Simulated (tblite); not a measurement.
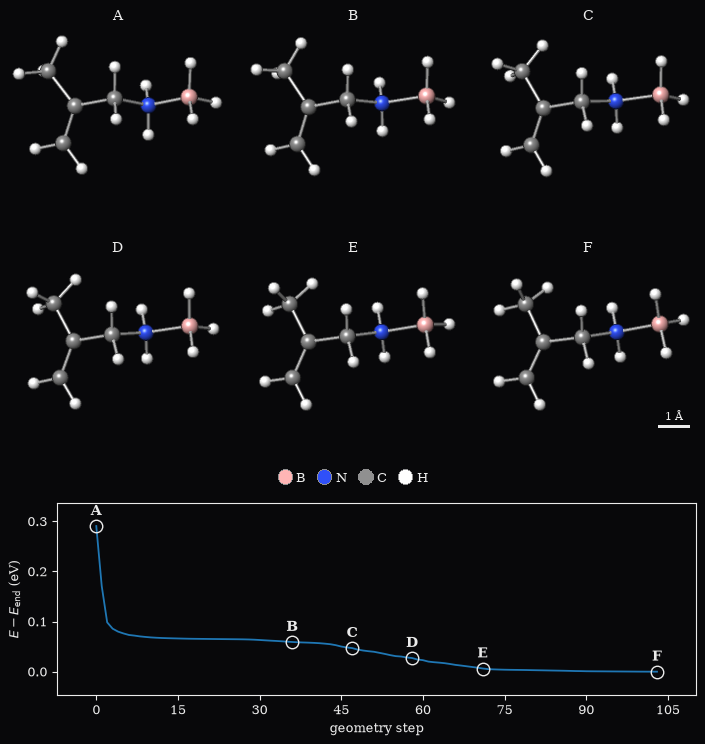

Frames of a relaxation of C₄H₁₂BN, marked on the history of the run. Style: ball-and-stick. Shown at a tilt.

Level of theory: tblite, GFN2-xTB geometry optimisation, gas phase. 

Question: What happens along the run?

Answer: The atom that moves furthest after the best rigid fit is an H atom (1.28 Å). Largest moves by element: H 1.28 Å, C 0.31 Å, N 0.19 Å, B 0.19 Å. Near-neighbour distances that change, for instance: B–N 1.559 → 1.644 Å, H–N 1.044 → 1.015 Å, C–H 1.119 → 1.093 Å, C–C 1.528 → 1.508 Å. Bond angles that change, for instance: C–C–C 120.3° → 115.5°, B–N–C 110.3° → 114.6°, H–B–H 108.5° → 112.8°. Groups turn about C–C by about 55°, C–C by about 30°. After 103 geometry steps the energy has fallen by 0.291 eV. Cost: 0.83 s on 1 thread of Arm Neoverse N1, on a shared host. From step 0 to 36: an H atom moves most (0.22 Å), energy −0.231 eV. From step 36 to 47: an H atom moves most (0.34 Å), energy −0.012 eV. From step 47 to 58: an H atom moves most (0.20 Å), energy −0.020 eV. From step 58 to 71: an H atom moves most (0.32 Å), energy −0.021 eV. From step 71 to 103: an H atom moves most (0.28 Å), energy −0.006 eV.
